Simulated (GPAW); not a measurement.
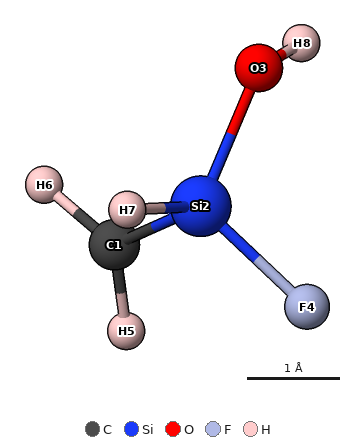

Figure 1. The structure as given in the input (ball-and-stick view, seen at a tilt; atoms are numbered from 1 in the order of the input).

## CH4FOSi: molecular dynamics

The run: molecular dynamics of CH4FOSi, multiplicity 2, SMILES [CH2][SiH](O)F. Method and program: PBE/dzp, UKS, scalar-relativistic datasets (GPAW 26.7.0).

The geometry comes from this level: PBE0-D4/def2-TZVP.

The input (run.py):
```python
import numpy as np
from ase import units
from ase.io.zmatrix import parse_zmatrix
from ase.md.langevin import Langevin
from ase.md.velocitydistribution import MaxwellBoltzmannDistribution, Stationary, ZeroRotation
from gpaw import GPAW

# Atomic positions
atoms = parse_zmatrix("""
C
Si 1 1.831564
O 2 1.633219 1 112.56683
F 2 1.598621 3 110.68158 1 119.2192
H 1 1.085504 2 122.70635 4 11.32173
H 1 1.085881 5 114.8902 2 -177.06633
H 2 1.47642 4 107.56293 3 -114.30292
H 3 0.958421 2 118.245 7 -171.87276
""")
atoms.set_cell([14.0, 14.0, 14.0])
atoms.center()
atoms.set_initial_magnetic_moments([0.25, 0.25, 0.25, 0.25, 0.0, 0.0, 0.0, 0.0])

# Calculator
calculator = GPAW(mode='lcao',
                  basis='dzp',
                  h=0.22,
                  xc='PBE',
                  occupations={'name': 'fermi-dirac', 'width': 0.0, 'fixmagmom': True},
                  maxiter=100,
                  symmetry='off',
                  txt='run.txt')
atoms.calc = calculator

rng = np.random.default_rng(60)
MaxwellBoltzmannDistribution(atoms, temperature_K=500, rng=rng)
Stationary(atoms)
ZeroRotation(atoms)
dyn = Langevin(atoms, timestep=1.0 * units.fs, temperature_K=500, friction=0.01 / units.fs, rng=rng, trajectory='md.traj', logfile='-')
dyn.run(30)
```

Hardware: 1 thread of Arm Neoverse V2, 24 GiB of memory available, shared host.

Launched with:
```bash
python run.py
```

What the program printed:
```
DeprecationWarning: Use thermalize_momenta
FutureWarning: The implementation of `fixcm=True` in `Langevin` does not strictly sample the correct NVT distributions. The deviations are typically small for large systems but can be more pronounced for small systems. Use `fixcm=False` together with `ase.constraints.FixCom`. `fixcm` is deprecated since ASE 3.28.0 and will be removed in a future release.
  warnings.warn(msg, FutureWarning)
Time[ps]      Etot[eV]     Epot[eV]     Ekin[eV]    T[K]
0.0000         -37.1244     -37.6167       0.4923   476.1
0.0010         -37.1480     -37.5978       0.4498   434.9
0.0020         -37.1332     -37.5679       0.4347   420.4
0.0030         -37.0843     -37.5637       0.4795   463.7
0.0040         -37.1089     -37.5573       0.4484   433.6
0.0050         -37.1033     -37.5332       0.4298   415.7
0.0060         -37.0300     -37.4846       0.4547   439.7
0.0070         -37.0101     -37.4058       0.3957   382.7
0.0080         -37.0218     -37.3510       0.3292   318.3
0.0090         -37.0012     -37.4059       0.4047   391.4
0.0100         -36.9947     -37.4581       0.4634   448.1
0.0110         -36.9924     -37.4041       0.4118   398.2
0.0120         -37.0085     -37.2943       0.2858   276.4
0.0130         -36.9945     -37.2525       0.2580   249.5
0.0140         -36.9920     -37.3055       0.3135   303.2
0.0150         -36.9924     -37.3799       0.3875   374.8
0.0160         -37.0058     -37.3958       0.3900   377.2
0.0170         -37.0144     -37.3649       0.3505   339.0
0.0180         -36.9820     -37.3578       0.3759   363.5
0.0190         -36.9588     -37.3813       0.4225   408.6
0.0200         -36.9774     -37.3805       0.4031   389.8
0.0210         -36.9672     -37.3606       0.3934   380.5
0.0220         -36.9695     -37.3410       0.3714   359.2
0.0230         -36.9787     -37.3609       0.3822   369.6
0.0240         -36.9510     -37.4175       0.4664   451.1
0.0250         -36.9503     -37.4630       0.5127   495.8
0.0260         -36.9583     -37.4388       0.4805   464.7
0.0270         -36.9162     -37.3759       0.4597   444.5
0.0280         -36.8988     -37.3674       0.4686   453.2
0.0290         -36.8912     -37.3831       0.4919   475.7
0.0300         -36.9733     -37.3780       0.4046   391.3
```

Trajectory as extended XYZ (Å, eV, eV/Å), 13 of the 31 frames kept, from step=0 to step=30:
```
8
Properties=species:S:1:pos:R:3:forces:R:3 step=0 time_fs=0.0 energy=-37.61671 temperature=476.1
C     6.0641    6.3266    7.0684    0.6347   0.0292   0.0243
Si    7.8957    6.3266    7.0684   -0.8570  -0.0333   0.8157
O     8.5224    7.8348    7.0684    1.0047   0.1052   1.1335
F     8.3532    5.5251    5.7631    0.7338  -0.6440  -1.3051
H     5.4776    5.7052    6.3990   -0.4381  -0.4682  -0.5501
H     5.4833    6.9130    7.7740   -0.4282   0.4880   0.5606
H     8.5018    5.6582    8.2369    0.1326  -0.1501   0.4022
H     8.1641    8.4749    6.4515   -0.5470   0.7649  -0.7880
8
Properties=species:S:1:pos:R:3:forces:R:3 step=2 time_fs=2.0 energy=-37.56793 temperature=420.4
C     6.0493    6.3287    7.0687    1.9142   0.6562   0.7026
Si    7.8839    6.3159    7.0710    0.0055   0.3385   1.2394
O     8.5366    7.8524    7.0660   -0.0225   0.3064   0.1161
F     8.3654    5.5290    5.7599    0.6038  -0.5753  -1.1949
H     5.4929    5.7104    6.4313   -1.3054  -1.3315  -1.4689
H     5.5039    6.9024    7.7949   -0.6995   0.6942   0.8407
H     8.5310    5.5794    8.2537   -0.2869   0.4570  -0.2931
H     8.1609    8.4799    6.3906    0.0926  -0.4077   0.3671
8
Properties=species:S:1:pos:R:3:forces:R:3 step=5 time_fs=5.0 energy=-37.53317 temperature=415.7
C     6.0347    6.3404    7.0729   -0.0644  -0.6427  -0.4479
Si    7.8665    6.3007    7.0788    1.1328   0.7675   1.1212
O     8.5560    7.8764    7.0651   -0.5991  -0.2444  -0.4042
F     8.3854    5.5337    5.7529    0.2084  -0.3473  -0.7644
H     5.4713    5.6535    6.3661    0.1551   0.5889   0.6344
H     5.4891    6.9185    7.8423   -0.2375  -0.0030  -0.1197
H     8.5603    5.4849    8.2448   -0.5977   0.8975  -0.5773
H     8.1922    8.4484    6.3077    0.3386  -0.7634   0.9671
8
Properties=species:S:1:pos:R:3:forces:R:3 step=8 time_fs=8.0 energy=-37.35099 temperature=318.3
C     6.0187    6.3512    7.0717   -1.1239  -0.4843  -0.0619
Si    7.8513    6.2867    7.0889    1.6539   1.4125   0.4114
O     8.5778    7.8971    7.0647    0.1985  -2.8518   2.3634
F     8.4064    5.5386    5.7436   -0.0504  -0.0281  -0.2264
H     5.4567    5.6475    6.3164    0.5091   1.2233   1.2816
H     5.4447    6.9351    7.8951    0.4543  -0.8226  -1.1988
H     8.5289    5.4616    8.2181   -0.4881   0.7152  -0.3166
H     8.2745    8.3647    6.3034   -0.8038   1.1843  -1.8230
8
Properties=species:S:1:pos:R:3:forces:R:3 step=10 time_fs=10.0 energy=-37.45807 temperature=448.1
C     6.0038    6.3530    7.0683   -0.0026   0.1304   0.5856
Si    7.8417    6.2799    7.0953    1.4967   1.9545  -0.3446
O     8.5925    7.9028    7.0704   -0.7855  -1.7309   0.2937
F     8.4185    5.5418    5.7409   -0.3236   0.0800   0.0199
H     5.4755    5.6984    6.3354   -0.2476   0.2939   0.2631
H     5.4347    6.9167    7.8817    0.2589  -0.5325  -0.8624
H     8.4869    5.4803    8.1926   -0.1832   0.3515   0.1877
H     8.3188    8.3472    6.2249    0.0229  -0.0635   0.2757
8
Properties=species:S:1:pos:R:3:forces:R:3 step=12 time_fs=12.0 energy=-37.29435 temperature=276.4
C     5.9934    6.3561    7.0669    1.9707   0.4516   0.7522
Si    7.8349    6.2741    7.1007    1.0863   2.7181  -1.3454
O     8.6032    7.9070    7.0772   -1.2073  -1.0799  -1.2877
F     8.4271    5.5451    5.7386   -0.4441   0.1124   0.2128
H     5.4943    5.7590    6.3551   -1.2589  -1.0665  -1.3134
H     5.4325    6.8729    7.8369   -0.5780   0.3445   0.4735
H     8.4440    5.5210    8.1667    0.3637  -0.3133   1.0321
H     8.3842    8.3362    6.1530    0.3028  -0.8330   1.8941
8
Properties=species:S:1:pos:R:3:forces:R:3 step=15 time_fs=15.0 energy=-37.37995 temperature=374.8
C     5.9859    6.3617    7.0672    0.7637  -0.7549  -0.8567
Si    7.8285    6.2721    7.1065    1.1652   2.9105  -1.5742
O     8.6172    7.9092    7.0798   -0.9964  -1.9928   0.2441
F     8.4360    5.5492    5.7350   -0.6619   0.1182   0.5388
H     5.4389    5.7923    6.2829   -0.0784   0.1212   0.1021
H     5.3787    6.8512    7.8185   -0.3924   0.4249   0.6220
H     8.4222    5.5827    8.2125    0.3723  -0.4898   1.0981
H     8.4964    8.2723    6.1632   -0.0665  -0.0594   0.2737
8
Properties=species:S:1:pos:R:3:forces:R:3 step=18 time_fs=18.0 energy=-37.35783 temperature=363.5
C     5.9764    6.3624    7.0576   -0.9055  -0.3953  -0.3464
Si    7.8280    6.2785    7.1111    1.7846   2.0126  -0.3750
O     8.6244    7.9002    7.0906   -1.0651  -2.5280   1.8113
F     8.4420    5.5533    5.7285   -0.7618   0.2180   0.8600
H     5.3892    5.8371    6.2114    0.6773   0.6699   0.9238
H     5.3197    6.8512    7.8612    0.7228  -0.4715  -0.7842
H     8.4492    5.6089    8.3383   -0.3300   0.2364  -0.3376
H     8.6223    8.2210    6.1898   -0.1155   0.6154  -1.4989
8
Properties=species:S:1:pos:R:3:forces:R:3 step=20 time_fs=20.0 energy=-37.38046 temperature=389.8
C     5.9655    6.3589    7.0487   -0.0724   0.0157   0.3819
Si    7.8298    6.2871    7.1134    1.8683   1.4347   0.0795
O     8.6229    7.8867    7.1021   -0.8514  -1.5595  -0.2101
F     8.4434    5.5569    5.7223   -0.8109   0.2793   1.0224
H     5.4046    5.8829    6.2056    0.1391   0.1342   0.1937
H     5.3202    6.8163    7.8739    0.6297  -0.3609  -0.7137
H     8.4770    5.6222    8.4101   -0.7232   0.4563  -1.1208
H     8.7213    8.2138    6.1632   -0.2029  -0.1887   0.5201
8
Properties=species:S:1:pos:R:3:forces:R:3 step=22 time_fs=22.0 energy=-37.34097 temperature=359.2
C     5.9564    6.3583    7.0430    1.3311   0.1369   0.6854
Si    7.8331    6.2970    7.1167    1.6221   1.0933   0.0066
O     8.6207    7.8704    7.1130   -0.3030  -0.7412  -1.6459
F     8.4432    5.5586    5.7205   -0.8325   0.3184   1.1454
H     5.4313    5.9381    6.1946   -0.5501  -0.2984  -0.7519
H     5.3373    6.7639    7.8708    0.0522  -0.0152  -0.0511
H     8.4836    5.6621    8.4353   -0.7927   0.3306  -1.1445
H     8.8186    8.2154    6.1519   -0.6137  -0.7812   1.9120
8
Properties=species:S:1:pos:R:3:forces:R:3 step=25 time_fs=25.0 energy=-37.46299 temperature=495.8
C     5.9507    6.3576    7.0417    2.2884  -0.6617  -1.2302
Si    7.8393    6.3139    7.1218    0.7787   0.9184  -1.1286
O     8.6145    7.8473    7.1201   -0.3180  -0.8343  -0.0120
F     8.4396    5.5590    5.7208   -0.8222   0.4036   1.2599
H     5.4594    5.9934    6.1218   -0.2883   0.0054  -0.0045
H     5.3744    6.6886    7.8723   -1.0101   0.5239   1.1856
H     8.4589    5.7508    8.3678   -0.3010  -0.3384  -0.0021
H     8.9223    8.1763    6.2415   -0.2597  -0.1637   0.0988
8
Properties=species:S:1:pos:R:3:forces:R:3 step=28 time_fs=28.0 energy=-37.36736 temperature=453.2
C     5.9601    6.3534    7.0350    0.7958  -0.1855  -0.2071
Si    7.8473    6.3365    7.1216   -0.4178   0.5229  -2.5875
O     8.6074    7.8199    7.1284   -0.8424  -0.6303   1.8712
F     8.4327    5.5598    5.7273   -0.7189   0.4337   1.2167
H     5.4600    6.0125    6.0759    0.0257   0.3178   0.8340
H     5.3699    6.6318    7.9522    0.0525  -0.2005  -0.6664
H     8.4080    5.7959    8.2919    0.3813  -1.1369   1.5529
H     9.0203    8.1328    6.3436    0.7952   0.7361  -1.9991
8
Properties=species:S:1:pos:R:3:forces:R:3 step=30 time_fs=30.0 energy=-37.37796 temperature=391.3
C     5.9653    6.3505    7.0287    0.1703   0.1349   0.8472
Si    7.8539    6.3540    7.1148   -0.8814  -0.7798  -2.1081
O     8.6017    7.7989    7.1403    1.2105   1.6586  -0.8538
F     8.4284    5.5580    5.7341   -0.5964   0.4220   1.1007
H     5.4443    6.0311    6.0784    0.0152   0.2958   0.7058
H     5.3559    6.5912    7.9973    0.6353  -0.3503  -1.5423
H     8.3826    5.7762    8.3048    0.2049  -1.0009   1.1930
H     9.1024    8.1441    6.3432   -0.6626  -0.4119   0.6667
```

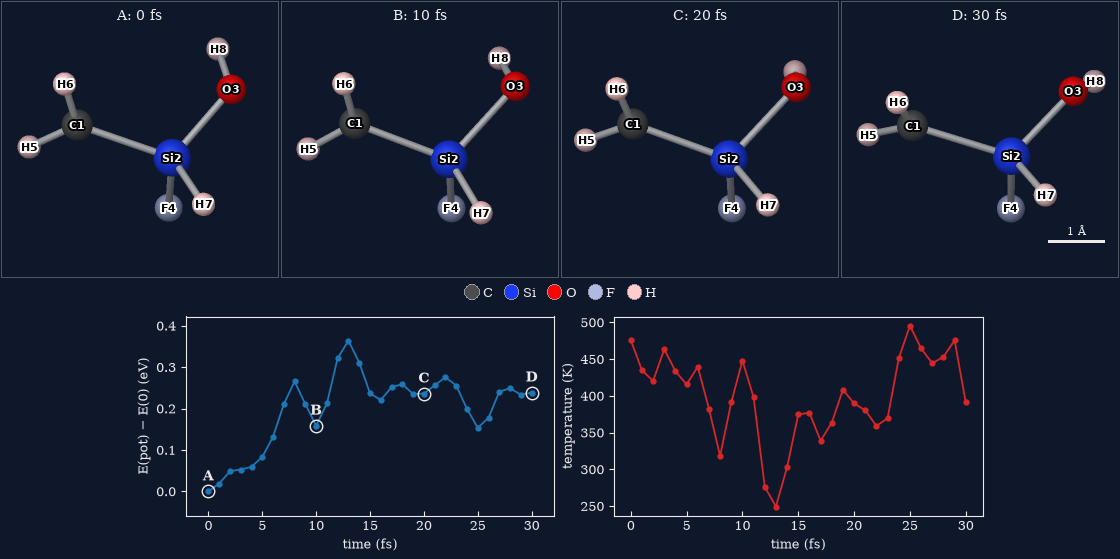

Figure 2. Frames of the molecular dynamics (ball-and-stick, seen at a tilt) above the curves, on which the letters mark them. The trajectory kept here has 31 frames over 30 fs. The temperature starts at 476 K, ranges from 249 to 496 K and averages 409 K over the second half. The potential energy ends 0.239 eV above its first value. After an unweighted best fit of the last frame on the first, the root-mean-square displacement is 0.37 Å, and H8 has moved furthest (0.71 Å).

Summary:

- outcome: finished
- mean temperature over the second half: 409 K
- trajectory: 31 frames kept, 30 fs
- basis functions (step not recorded): 72
- wall time: 4.6 min
- peak memory: 0.97 GiB

Remarks:

On so coarse a grid the energy depends on the position of the molecule, which gives spurious forces. So short a trajectory is not equilibrated.
